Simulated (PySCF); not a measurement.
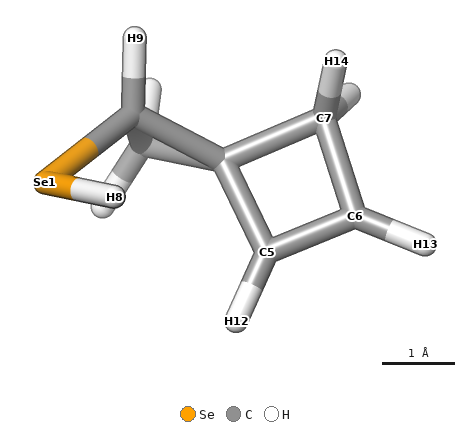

The structure (stick view, seen at a tilt; atoms are numbered from 1 in the order of the input).

# Run report: C₆H₈Se, excited-state calculation

- system: C₆H₈Se
- method: TDDFT CAM-B3LYP/def2-SVPD, vertical, gas phase, core orbitals frozen in the response (PySCF 2.14.0)

The geometry comes from this level: GFN2-xTB.

### The program's output
```
coarse grid: 58192 points
cycle   1  E = -2634.4133531402  dE =  4.728e-01  |g| = 3.035e-01  |ddm| = 7.436e+00
cycle   2  E = -2634.4323370603  dE = -1.898e-02  |g| = 1.950e-01  |ddm| = 1.278e+00
cycle   3  E = -2634.4410915764  dE = -8.755e-03  |g| = 4.865e-02  |ddm| = 5.381e-01
cycle   4  E = -2634.4416575176  dE = -5.659e-04  |g| = 1.954e-02  |ddm| = 1.521e-01
cycle   5  E = -2634.4417483380  dE = -9.082e-05  |g| = 4.517e-03  |ddm| = 5.756e-02
cycle   6  E = -2634.4417542478  dE = -5.910e-06  |g| = 9.530e-04  |ddm| = 1.262e-02
final grid: 123304 points
cycle   7  E = -2634.4417472002  dE = -1.241e-07  |g| = 9.704e-04  |ddm| = 1.257e-02
cycle   8  E = -2634.4417470912  dE =  1.089e-07  |g| = 1.208e-03  |ddm| = 4.205e-03
cycle   9  E = -2634.4417474642  dE = -3.730e-07  |g| = 8.456e-05  |ddm| = 2.489e-03
cycle  10  E = -2634.4417474662  dE = -1.923e-09  |g| = 2.742e-05  |ddm| = 2.423e-04
cycle  11  E = -2634.4417474665  dE = -2.929e-10  |g| = 1.248e-05  |ddm| = 1.246e-04
```

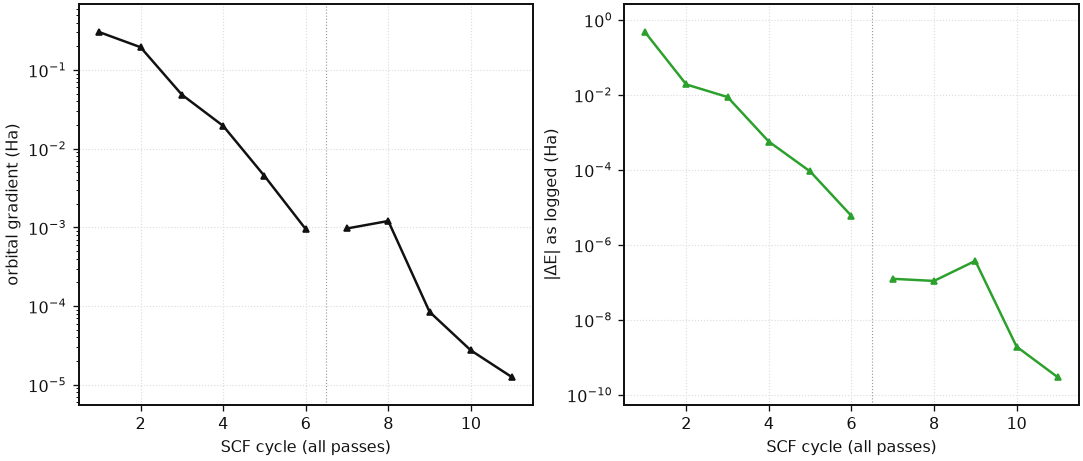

Convergence of the self-consistent field: orbital gradient and size of the energy change against the SCF cycle. The dotted line marks the change from a coarse to the final integration grid. The first 6 cycles use a coarse grid, the final grid takes over at cycle 7, and the field converges after 11 cycles in all.

```
converged SCF energy = -2634.4417474665

Static polarisability (au): isotropic 93.123, principal 78.741 87.593 113.036

Singlet excitations
state   eV       nm        f      main configurations
  1   4.9577    250.1   0.00031   H->L 0.77
  2   5.6197    220.6   0.03019   H->L+1 0.86
  3   6.4383    192.6   0.10246   H->L+2 0.68
  4   6.6939    185.2   0.07063   H-1->L 0.62, H->L+2 0.15, H-1->L+1 0.09
  5   6.7917    182.6   0.09822   H->L+4 0.70
  6   6.8566    180.8   0.03072   H->L+3 0.42, H-1->L+1 0.18, H-1->L+2 0.08
  7   6.9367    178.7   0.00359   H-1->L+1 0.40, H->L+3 0.10, H-1->L 0.08
  8   7.0329    176.3   0.08254   H-1->L+2 0.56, H->L+5 0.17

Triplet excitations (Tamm-Dancoff, eV): 4.1596 4.5180 5.1843
```

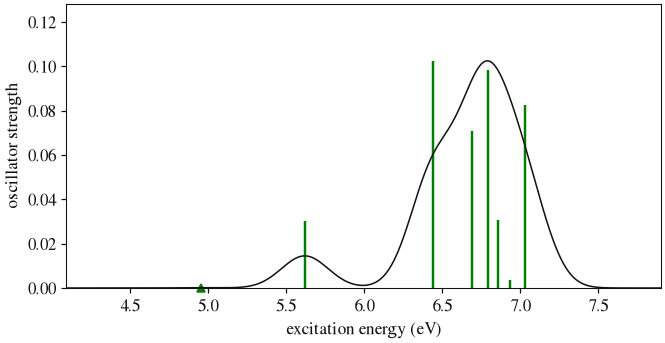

Computed excitations as sticks (degenerate states added up, dark ones marked on the axis), with a Gaussian envelope of 0.35 eV full width at half maximum, scaled to the tallest. Of the 8 states the lowest lies at 4.96 eV (f = 0.000); the strongest line is at 6.44 eV, or 193 nm (f = 0.102).

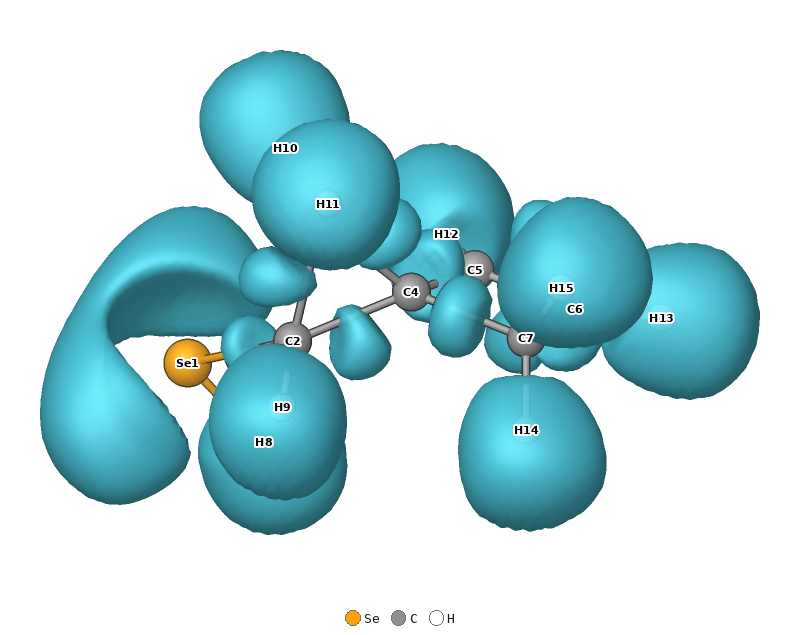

Isosurface of the electron localisation function at 0.8 (cyan), seen from the side. Only the valence region is drawn (cores and ρ < 0.01 e/Å³ removed). Along the contacts the grid gives the following. C–C (1.33 Å): the ELF peaks at about 0.90 between the atoms (a double or triple bond). C–Se (1.95 Å): the ELF peaks at about 0.90 between the atoms (localised, shared-pair bonding).

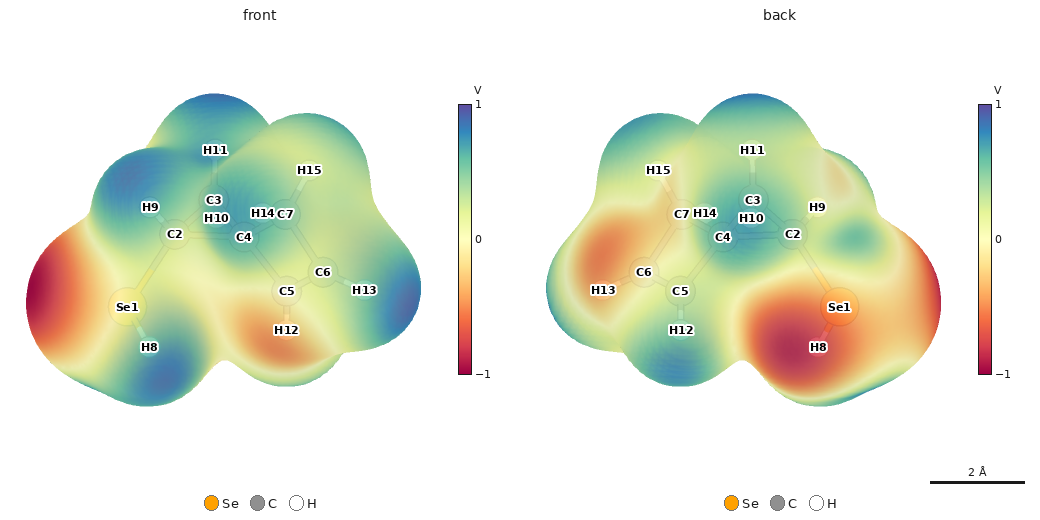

The molecular electrostatic potential painted on the density surface at 0.002 e/bohr³, seen at a tilt and from behind; the colour scale runs from red (negative) to blue (positive).

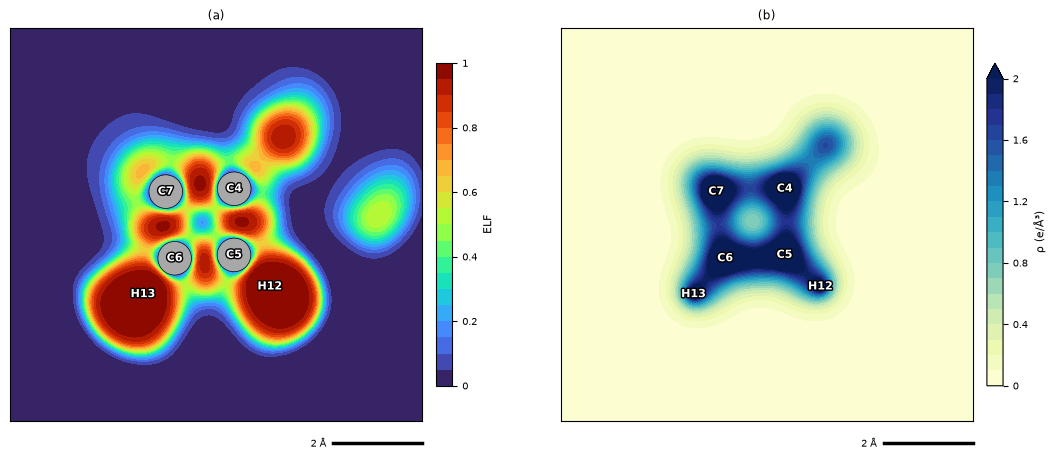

(a) electron localisation function; (b) electron density on the plane of atoms C4, C5 and C6. Grey discs, where drawn, cover atomic cores. The plane passes through C and H nuclei. C–H (1.07 Å): ρ is about 2 e/Å³ halfway; the ELF climbs to about 1 towards the hydrogen, as it does in any bond to H (a covalent bond by its length). C–C (1.48 Å): ρ at the midpoint is about 1.8 e/Å³; the ELF peaks at about 0.95 between the atoms, which marks a shared electron pair.

The run was set up as follows.

### The input
```
{"job": {"kind": "uv", "xc": "CAM-B3LYP", "basis": "def2-SVPD", "nstates": 8, "ntriplets": 3}, "charge": 0, "multiplicity": 1}
Se     2.270270    -1.280777    -1.064671
C      1.347074    -0.442119     0.429789
C      0.316065    -1.229199     1.186426
C     -0.102168    -0.087677     0.318579
C     -0.993583    -0.096128    -0.868305
C     -1.582037     1.052319    -0.532812
C     -0.765253     1.238687     0.722090
H      2.034158    -0.191373    -1.989364
H      1.995614     0.219360     0.992960
H      0.081450    -2.225812     0.838922
H      0.272791    -1.113622     2.259469
H     -1.094309    -0.800016    -1.673545
H     -2.357770     1.655650    -0.964396
H     -0.101685     2.102822     0.724626
H     -1.325031     1.205875     1.655871
```

The first line tells a small driver script what to run in PySCF; the rest is the geometry in Å.

Launch command:
```bash
OMP_NUM_THREADS=1 python <driver script> task.json out
```

### Summary

| quantity | value |
| --- | --- |
| outcome | converged |
| total energy | −2634.441747 hartree |
| HOMO | −7.78 eV |
| LUMO | 0.89 eV |
| dipole moment | 1.63 D |
| mean polarisability | 93.12 a.u. |
| lowest singlet excitation | 4.96 eV |
| hardware | 1 CPU thread, shared host |
| wall time | 1.9 min |
| peak memory | 1.1 GiB |

Spin–orbit coupling is left out, which matters for the heavy atoms.

Hardware used: one thread of Arm Neoverse N1. The machine was shared with other jobs.
